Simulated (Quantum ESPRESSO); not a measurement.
# Band structure of puckered GeSe, 1 layer

Puckered GeSe, 1 layer, with a = 4.287 Å and b = 3.971 Å in the plane. The plot shows bands taken from a PBE calculation by Quantum ESPRESSO. Dots are the computed points. Zero is the top of the valence band.

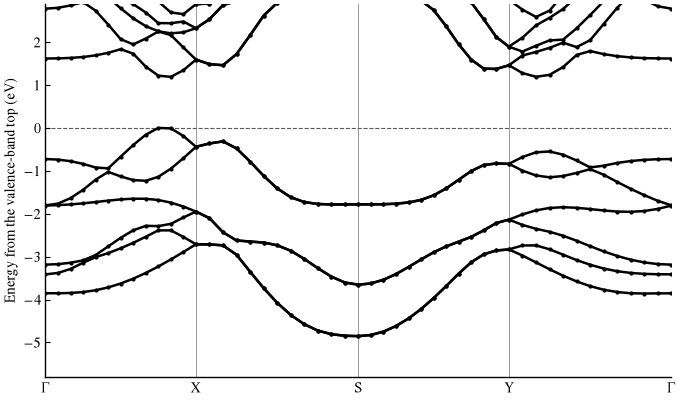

## Questions

1. Where on the path is the highest filled state?
2. Where does the lowest empty state lie?
3. Is the gap on this path direct, and how large is it?

## Answers

1. Between X and Γ (about 25 % of the way from X).
2. Between X and Γ (about 17 % of the way from X). Another minimum, between Y and Γ (about 17 % of the way from Y), lies only 1 meV higher.
3. Indirect, 1.19 eV; the smallest vertical gap is 1.20 eV.

Gaps from PBE tend to fall short of measured ones, often by a third or more. The run leaves out spin–orbit coupling, which splits some of these bands by up to a few tenths of an eV.

Wall times in the study that this comes from, which may hold more runs than are used here (Quantum ESPRESSO's pw.x, PBE, GeSe, 4 atoms, cutoff 40 Ry), all on 4 MPI ranks of Arm Neoverse V1, shared host:

| run | k-mesh | wall time |
| --- | --- | --- |
| SCF | 8×8×1 | 34 s |
| bands at fixed density | – | 59 s |

Each time is that of one step. Some steps read the files of earlier runs, which need not all be listed here.

[This study's Quantum ESPRESSO runs used version 7.5.]
